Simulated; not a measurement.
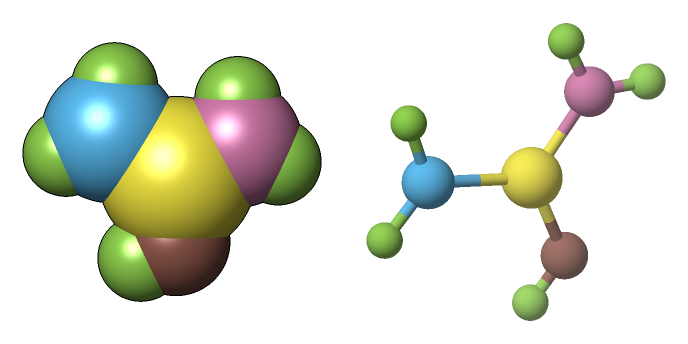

The same structure drawn twice, from different directions. Colours: boron blue, silicon yellow, carbon pink, oxygen brown, hydrogen green.

What does the picture show?

It has 9 atoms: 1 carbon, 5 hydrogen, 1 boron, 1 oxygen and 1 silicon (CH5BOSi). The point group is Cs. All atoms lie on one plane. Coordination: 1 B trigonal planar; 1 Si trigonal planar; 1 C trigonal planar; 1 O bent.

More results for the same structure follow; atom numbers are the same in all pictures, views and colours differ. The geometry was computed by an optimisation with PBE0-D4/def2-TZVP. No frequency run is at hand to confirm it as a minimum.

## Electronic properties

No frequency run is at hand to confirm it as a minimum. Level of theory: RKS PBE0-D4/def2-TZVPP.

Computed properties:

- HOMO energy (Kohn–Sham orbital): −6.41 eV
- LUMO energy (Kohn–Sham orbital): −2.94 eV
- HOMO–LUMO gap: 3.47 eV
- dispersion correction: −13.8 kJ/mol

## Dipole moment

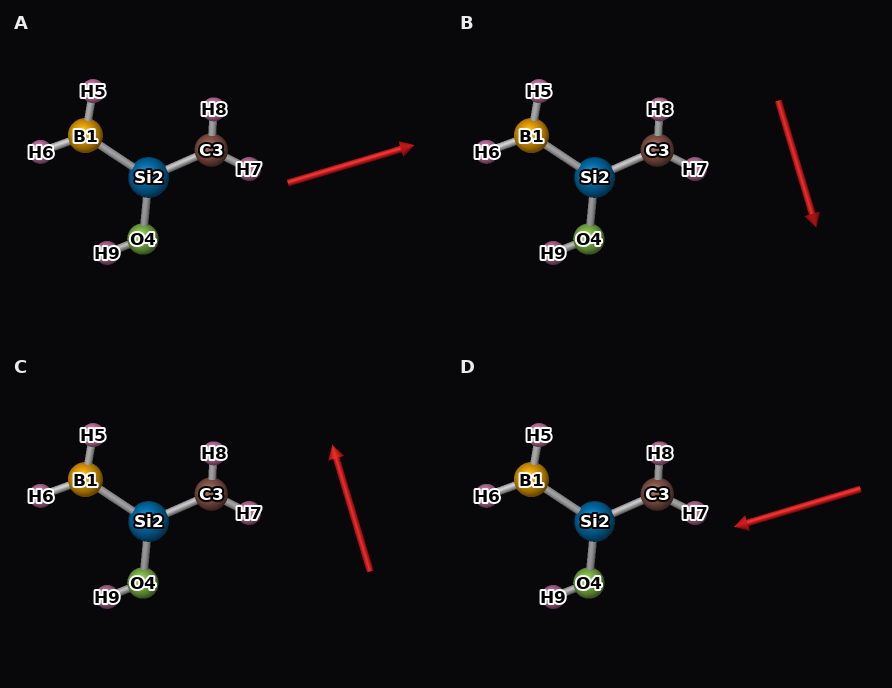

The same molecule four times, each with an arrow. No frequency run is at hand to confirm it as a minimum. Level of theory: RKS PBE0-D4/def2-TZVP.

Which arrow points along the dipole moment, from the negative to the positive end?

D. The dipole moment is 1.63 D; it points from the side of H7 to the side of H6 (the outermost atoms at the two ends).

## Charges

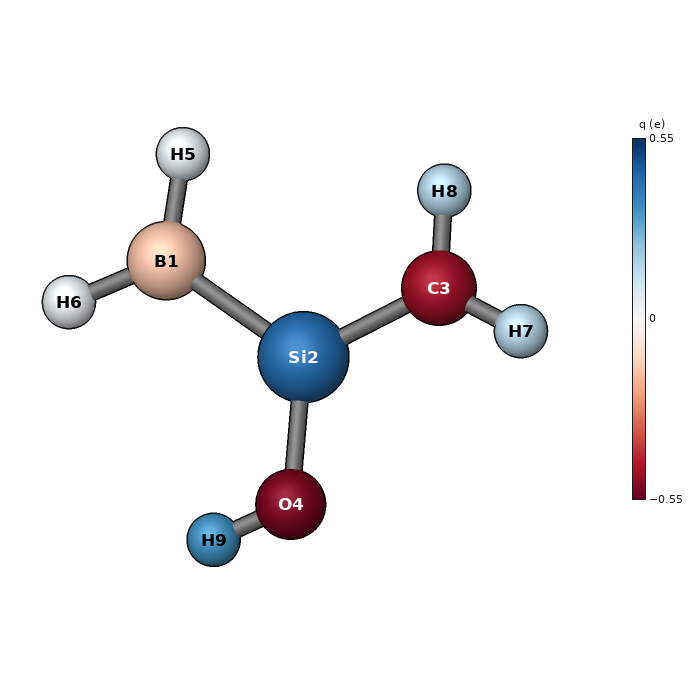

Atoms are coloured by their Mulliken charges. No frequency run is at hand to confirm it as a minimum. Properties computed with RKS PBE0-D4/def2-TZVP.

List the Mulliken charges.

| atom | value (e) |
| --- | --- |
| B1 | −0.16 |
| Si2 | 0.42 |
| C3 | −0.47 |
| O4 | −0.51 |
| H5 | 0.05 |
| H6 | 0.04 |
| H7 | 0.15 |
| H8 | 0.16 |
| H9 | 0.33 |

Mulliken values depend strongly on the basis set and can even reverse the polarity of a bond.

Wall time of the runs with 9 atoms in the input: PBE0-D4/def2-TZVPP, 3.5 s; PBE0-D4/def2-TZVP, 34 s. They ran on 2 threads of Arm Neoverse V1. Launch command: `dft run in.yaml --threads 2 --pin off --events-out ev --progress --plain --max-ram 4352MiB`. This isn't a like-for-like benchmark. The hosts were shared, and the program was a development build.
